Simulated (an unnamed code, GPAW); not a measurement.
# Geometry or basis: what sets the conductance of a Ti chain with an O atom bridging one bond, part 2 of 4

How well does a Ti chain with an O atom bridging one bond conduct once its atoms have relaxed, and how much do cheaper levels lose?

GPAW 26.7.0 and the unnamed code; unnamed-code plane waves; relaxation of the junction with the lead ends held; PAW set soft_1 (the session's first sound run).

So far. Step 2 (Relaxing the atoms): The relaxation lowered the energy of the cell by 3.15 eV.

## 3. Plane-wave reference (PBE)

Plane waves give the reference curve, free of the bias of atom-centred orbitals.

This step: unnamed-code plane waves; Landauer transmission by layers, zero bias; PAW set soft_1 (unnamed code).

File input.yaml:

```yaml
crystal:
  lattice:
    - [9.0, 0.0, 0.0]
    - [0.0, 9.0, 0.0]
    - [0.0, 0.0, 37.0]
  atoms:
    - { symbol: Ti, position: [0.5, 0.5, 0.0310810811] }
    - { symbol: Ti, position: [0.5, 0.5, 0.0932432432] }
    - { symbol: Ti, position: [0.5, 0.5, 0.1554054054] }
    - { symbol: Ti, position: [0.5, 0.5, 0.2175675676] }
    - { symbol: Ti, position: [0.5, 0.5, 0.2797297297] }
    - { symbol: Ti, position: [0.5, 0.5, 0.3418918919] }
    - { symbol: Ti, position: [0.5821570075, 0.5617798685, 0.3882537868] }
    - { symbol: Ti, position: [0.6190300552, 0.588505864, 0.4845824534] }
    - { symbol: O, position: [0.603993271, 0.577205505, 0.5310318759] }
    - { symbol: Ti, position: [0.6228529011, 0.5884879877, 0.5843675536] }
    - { symbol: Ti, position: [0.667360197, 0.6159887287, 0.6344772952] }
    - { symbol: Ti, position: [0.5, 0.5, 0.6581081081] }
    - { symbol: Ti, position: [0.5, 0.5, 0.7202702703] }
    - { symbol: Ti, position: [0.5, 0.5, 0.7824324324] }
    - { symbol: Ti, position: [0.5, 0.5, 0.8445945946] }
    - { symbol: Ti, position: [0.5, 0.5, 0.9067567568] }
    - { symbol: Ti, position: [0.5, 0.5, 0.9689189189] }
kpoints:
  mp_grid: { grid: [1, 1, 2] }
hamiltonian:
  xc: pbe
  pseudopotentials: { kind: paw, paw: { folder: soft_1 } }
scf:
  occupations: { method: fermi_dirac, width: 0.1 }
output:
  transmission:
    leads: [[0, 1]]
    e_range: [-2, 2]
    de: 0.025
    kmesh: [1, 1]
    reduced_basis: true
  write_potential: true
  write_density: true
  volumetric_format: npy
  elf: true
```

Run with:

```console
> dft run input.yaml --threads 4 --pin off --max-ram 8192MiB --backend cpu --events-out ev --progress --plain --runs-dir out
```

Numbers of over 12 decimals in the logs are rounded to 6 here.

Log:

```text
[...]
Crystal: 17 atoms, lattice volume = 2997.000 Å³
Basis set: ecut = 420 eV, 58559 PW (Γ)
Bands: 119, of which v1, the nominal top of the filled ones, is band 99 counted from 1 (98 counted from 0)
Symmetry: 1 space group operations
[...]
k-points: 2
[...]
SCF iter   1: F=—  HF=-40548.289715 eV  |F-HF|=—  |Δ(HF+E_count)|=         —  Δρ=6.14e-2  dr2=3.18e2  ethr=3.10e-3  ⟨swp⟩=7.5  Hψ=827  notcnv=0
[...]
SCF iter  27: F=-40508.476114 eV  HF=-40508.476114 eV  |F-HF|=7.33e-8  |Δ(HF+E_count)|=   5.22e-8  Δρ=1.45e-6  dr2=8.78e-8  ethr=5.05e-11  ⟨swp⟩=16.0  Hψ=1203  notcnv=0
SCF 1 converged in 27 iterations: F = -40508.476114 eV  dr2 = 8.78e-8
[...]
transmission: 46 of 276 steps passed
transmission: 92 of 276 steps passed
[...]
transmission: 276 of 276 steps passed
WARN: The output density's exchange-correlation potential varies sharply where the density is thin. Do not read a vacuum level from v_tot or v_xc, or from such a field of the output density. On a cell that repeats whose density bears no net charge and no dipole along the vacuum's axis use v_es (v_loc + v_h of the components); under efield.dipole_correction with no amplitude use v_es + v_field, which holds any externa [...]
SCF converged after 27 iterations
Free energy (F): -40508.476114 eV
[...]
Internal energy: -40506.637887 eV  (E = F + TS)
E sigma→0 (E₀):  -40507.557001 eV
Entropy (-TS):   -1.838227 eV (-108.131 meV/atom)
Fermi energy:    -1.790208 eV
[...]
--- Band table (eV) ---
  k-point 0: bands = [... 95 lower, -1.8737, -1.7974, -1.7882, -1.7754, -1.7494, -1.7452, -1.6983, -1.6909, ... 36 higher]
  k-point 1: bands = [... 95 lower, -1.8272, -1.7929, -1.7809, -1.7763, -1.7544, -1.7026, -1.6924, -1.6843, ... 36 higher]
--- Transmission ---
  basis      : 717 plane waves across, 46 finite elements along
  points     : 1, standing for a mesh of 1 x 1
  filling    : by the input's occupations and mesh, since the crystals that have channels conduct as metals do. If one of these is a semiconductor, that mesh has misplaced its level
  energies   : 161 from -2.000000 to 2.000000 eV about the Fermi level, 0.025000 eV apart; the leads are filled to 0.000000 eV, and channels, transmission and decay are at 0.000000 eV
  crystal 0  : Ti1, at the sites [0, 1], period 2.3000 Å, over 27.60 Å; its Hamiltonian steps by up to 15.7 meV
    offset         : up to 0.0000 Å between an atom of the period and one for which it stands
    filled         : 27.1 meV under the level at which it is neutral
    channels       : 4.000000e0 a spin
    conductance    : 4.8638e14 S/m² at 300 K; may be off by some 0.1 % by where its bands' edges are placed, 8.6 % from the distance to neutral
  junction   : crystal 0 to crystal 0, 0.70 to 35.40 Å
    transmission   : 4.703321e-1 a spin
    error estimate : 7.121069e-4 a spin from the reduction of the transverse basis, at the most 1.497241e-3 at 0.625000 eV
    conductance    : 3.5569e13 S/m² at 300 K (3.5543e13 on every other energy)
    error estimate : 0.1 % from the energy spacing and 50.1 % from band edges of the leads and from resonances (wavevectors taken as independent; lower de), 0.2 % from the reduction of the transverse basis, 26.6 % from the steps of its leads' Hamiltonians or their offsets (lay more layers), 13.3 % from the distance to neutral
    resistance     : 2.6055e-2 Ω µm² beyond half of each lead's own
```

Run time: 9.6 min. Hardware: 4 threads of Arm Neoverse V2, shared host; peak memory 4.4 GiB; 17 min of CPU time.

Numbers from this step:

```
free energy                                             : -40508.4761 eV
lead level                                              : 0 eV from the Fermi level
transmission at the Fermi level (one spin)              : 0.4703
open channels of the lead at the Fermi level (one spin) : 4
step of the potential along the lead                    : 15.7 meV
offset of the lead                                      : 0 Å
filling of the lead less its bulk value, in size        : 27.1 meV
conductance                                             : 0.3718 G₀
```

One spin. Table of transmission, zone mean by energy, zero at the Fermi level:

```
energy (eV)  transmission, zone mean
     -2.000                   6.0e-5
     -1.800                  0.00146
     -1.600                  0.00804
     -1.400                   0.0221
     -1.200                   0.0873
     -1.000                   0.0522
     -0.800                    0.119
     -0.600                    0.103
     -0.400                    0.120
     -0.200                    0.196
      0.000                    0.470
      0.100                    0.986
      0.200                    0.613
      0.400                    0.650
      0.600                     1.35
      0.650                     1.70
      0.800                    0.364
      1.000                    0.127
      1.200                    0.516
      1.400                    0.519
      1.600                    0.683
      1.800                    0.216
      2.000                    0.847
```

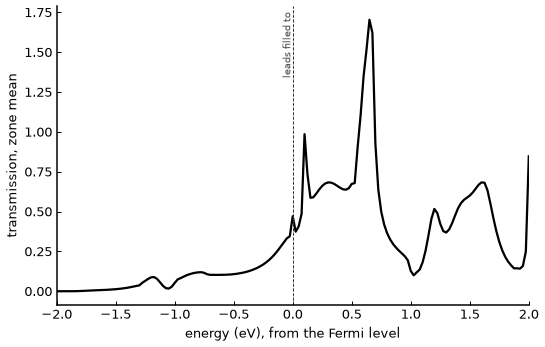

Transmission, zone mean, plotted against energy.

One spin. The open channels, zone mean by energy, zero at the Fermi level:

```
energy (eV)  open channels, zone mean
    -2.0000                         1
    -1.7500                         1
    -1.5000                         1
    -1.2500                         3
    -1.0000                         3
    -0.7500                         4
    -0.5000                         4
    -0.2500                         4
     0.0000                         4
     0.2500                         6
     0.5000                         6
     0.7500                         6
     1.0000                         6
     1.2500                         4
     1.5000                         4
     1.7500                         2
     2.0000                         2
```

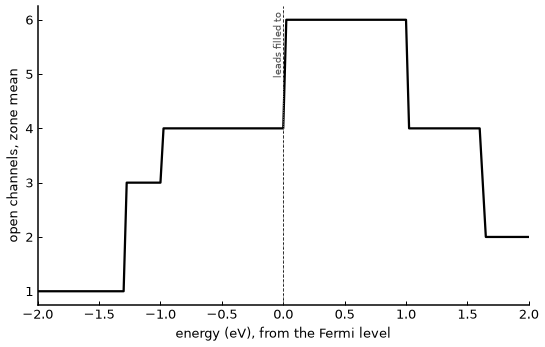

Open channels, zone mean, plotted against energy.

Crystal 0, spin -, k parallel (0, 0); distinct values, listed up to 1.5 1/Å. Im kz of the slowest decaying states against energy, zero at the Fermi level:

```
energy (eV)  decay 1 (Å⁻¹)  decay 2 (Å⁻¹)  decay 3 (Å⁻¹)  decay 4 (Å⁻¹)
    -2.0000          0.428          0.429          0.484          0.913
    -1.7500          0.347          0.348          0.417          0.861
    -1.5000          0.235          0.236          0.339          0.805
    -1.2500          0.242          0.742          0.752          0.909
    -1.0000         0.0640          0.670          0.680          0.869
    -0.7500          0.586          0.597          0.826          0.826
    -0.5000          0.482          0.494          0.780          0.780
    -0.2500          0.339          0.354          0.730          0.731
     0.0000         7.8e-4          0.675          0.676          0.902
     0.2500          0.613          0.613          0.864           1.02
     0.5000          0.537          0.538          0.824          0.979
     0.7500          0.434          0.435          0.782          0.941
     1.0000          0.101          0.131          0.738          0.901
     1.2500          0.276          0.277          0.691          0.860
     1.5000          0.316          0.316          0.640          0.817
     1.7500          0.221          0.224          0.331          0.331
     2.0000          0.333          0.333          0.374          0.375
```

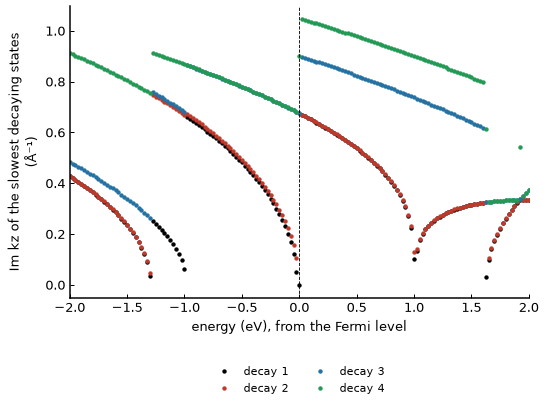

Im kz of the slowest decaying states, plotted against energy.

Crystal 0, spin -, k parallel (0, 0). Table of Re kz of states that move upwards by energy, zero at the Fermi level:

```
energy (eV)  channel 1 (Å⁻¹)  channel 2 (Å⁻¹)  channel 3 (Å⁻¹)  channel 4 (Å⁻¹)  channel 5 (Å⁻¹)  channel 6 (Å⁻¹)
     -2.000            0.288                -                -                -                -                -
     -1.500            0.414                -                -                -                -                -
     -1.000            -1.08            -1.08            0.524                -                -                -
     -0.500           -0.881           -0.880            0.313            0.626                -                -
      0.000           -0.725           0.0390            0.103            0.440                -                -
      0.500           -0.565           -0.564            0.535            0.538            0.544            0.816
      1.000           -0.215           -0.198            0.616            0.810            0.814            0.906
      1.500            0.690            0.995             1.13             1.14                -                -
      2.000            0.761             1.09                -                -                -                -
```

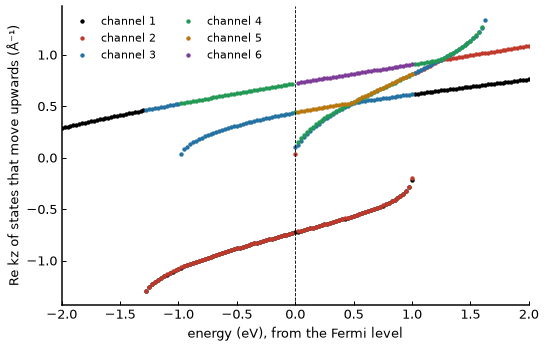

Re kz of states that move upwards, plotted against energy.

The electrostatic potential energy of an electron (with the applied field's), less the Fermi level, planar mean oscillates, so the rows of the table below give means over windows of 2.29 Å about each position, cut where the curve ends. Its first 14 maxima inside the range that stand out by 2 % of the span (Å: eV): 2.4: 3.06, 4.6: 3.07, 7.0: 3.07, 9.2: 3.10, 11.5: 3.09, 13.5: 2.40, 16.1: 3.47, 18.9: 3.10, 20.3: 3.23, 22.5: 2.69, 25.5: 3.04, 27.8: 3.06, 30.0: 3.06, 32.4: 3.07. Its first 14 minima: 1.2: 1.65, 3.4: 1.65, 5.8: 1.64, 8.0: 1.67, 10.4: 1.63, 12.7: 1.76, 14.4: 1.61, 17.9: 1.65, 19.7: 2.81, 21.6: 1.66, 24.0: 0.629, 26.6: 1.63, 29.0: 1.64, 31.2: 1.64.

Electrostatic potential energy of an electron (with the applied field's), less the Fermi level, planar mean against z; means over each step:

```
z (Å)  electrostatic potential energy of an electron (with the applied field's), less the Fermi level, planar mean (eV)
 1.15                                                                                                              2.34
 3.44                                                                                                              2.34
 5.72                                                                                                              2.34
 8.02                                                                                                              2.36
10.30                                                                                                              2.35
12.59                                                                                                              2.29
14.88                                                                                                              2.42
17.18                                                                                                              2.56
19.46                                                                                                              2.88
21.75                                                                                                              2.23
24.04                                                                                                              1.41
26.34                                                                                                              2.33
28.62                                                                                                              2.33
30.91                                                                                                              2.34
33.21                                                                                                              2.34
35.50                                                                                                              2.35
```

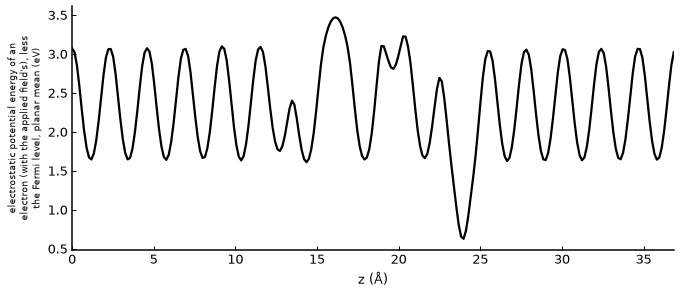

Electrostatic potential energy of an electron (with the applied field's), less the Fermi level, planar mean against z.

The valence density, planar mean oscillates, so the rows of the table below give means over windows of 2.22 Å about each position, cut where the curve ends. Its first 14 maxima inside the range that stand out by 2 % of the span (Å: e/Å³): 1.2: 0.135, 3.4: 0.134, 5.8: 0.135, 8.0: 0.134, 10.4: 0.135, 12.7: 0.139, 14.4: 0.140, 17.9: 0.142, 19.7: 0.0860, 21.6: 0.138, 23.5: 0.157, 24.3: 0.156, 26.6: 0.135, 29.0: 0.134. Its first 14 minima: 2.4: 0.0207, 4.6: 0.0206, 7.0: 0.0206, 9.2: 0.0208, 11.5: 0.0199, 13.5: 0.0380, 16.1: 0.00733, 18.8: 0.0238, 20.6: 0.0145, 22.5: 0.0353, 24.0: 0.146, 25.5: 0.0222, 27.8: 0.0207, 30.0: 0.0207.

Valence density, planar mean against z; means over each step:

```
z (Å)  valence density, planar mean (e/Å³)
 1.11                               0.0660
 3.33                               0.0660
 5.55                               0.0659
 7.77                               0.0659
 9.99                               0.0656
12.21                               0.0678
14.43                               0.0679
16.65                               0.0250
18.87                               0.0717
21.09                               0.0658
23.31                                0.108
25.53                               0.0647
27.75                               0.0619
29.97                               0.0622
32.19                               0.0625
34.41                               0.0630
36.63                               0.0832
```

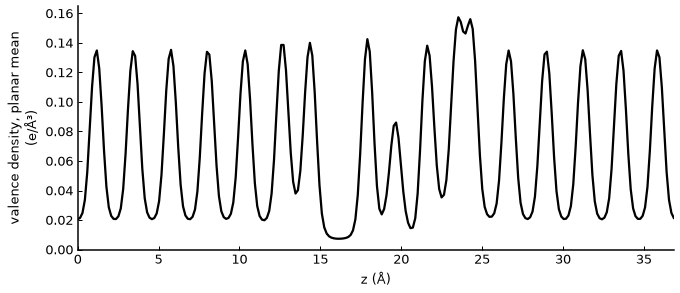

Valence density, planar mean, plotted against z.

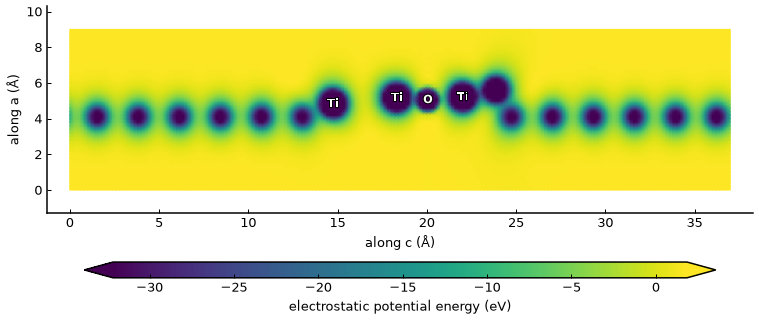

Electrostatic potential energy in the ca plane at fractional y = 0.577, with atoms of Ti and O within 0.2 Å of it. With pseudopotentials it is smooth inside the atoms' cores, unlike the true potential.

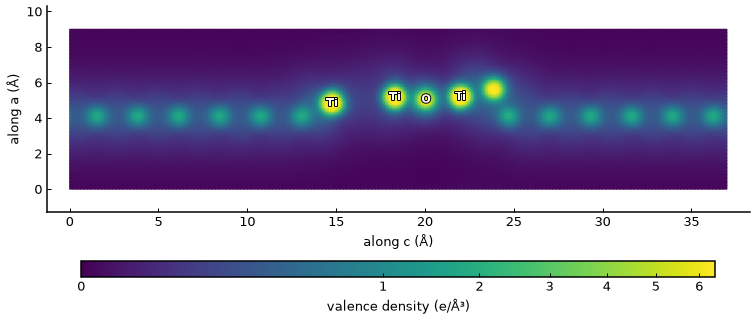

Valence density in the ca plane at fractional y = 0.577, with atoms of Ti and O within 0.2 Å of it. It is the smooth field of the valence electrons, not physical close to the nuclei. The colour scale is stretched toward low values.

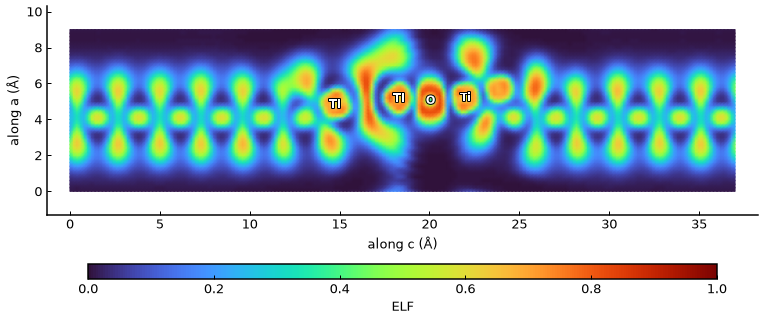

ELF in the ca plane at fractional y = 0.577, with atoms of Ti and O within 0.2 Å of it. It is the smooth field of the valence electrons, not physical close to the nuclei.

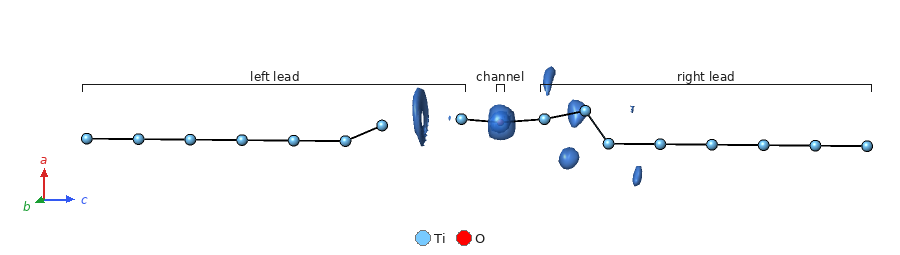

Surface of ELF = 0.78.

The largest of the program's own error estimates on the conductance is 50 %. T at the Fermi level is 0.470 of 4 open channels a spin.

(Part 2 of 4 ends here.)

[Logs are printed without paths, hosts, clocks, repeated set-up lines and the standing remarks that a program may print on its own settings, such as how far it seeks lower states.]

[Hosts, paths, dates, database ids (printed as entryN), source tags and the programs' standing remarks are cut or masked in the printed files.]
